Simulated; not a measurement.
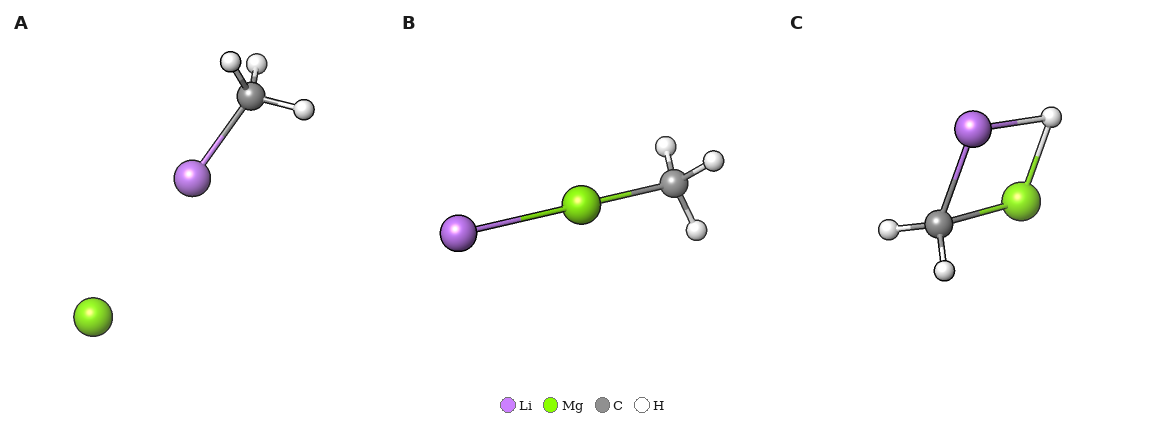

3 stationary structures of one formula. Geometries: PBE0-D4/def2-TZVP. Electronic energies: ωB97M-V/def2-TZVPP, without zero-point energy. No frequency run is at hand to confirm each as a minimum.

### Rank them by energy, lowest first.

B is lowest; A lies 20.6 kJ/mol above it, C lies 106.0 kJ/mol above it (Cs).

Timing: 3 timed runs behind this (wB97M-V/def2-TZVPP; inputs of 6 atoms) took 4.7 to 5.5 s of wall time each, on 2 threads of Arm Neoverse V1. The hosts were shared with other jobs. The program was a development build.
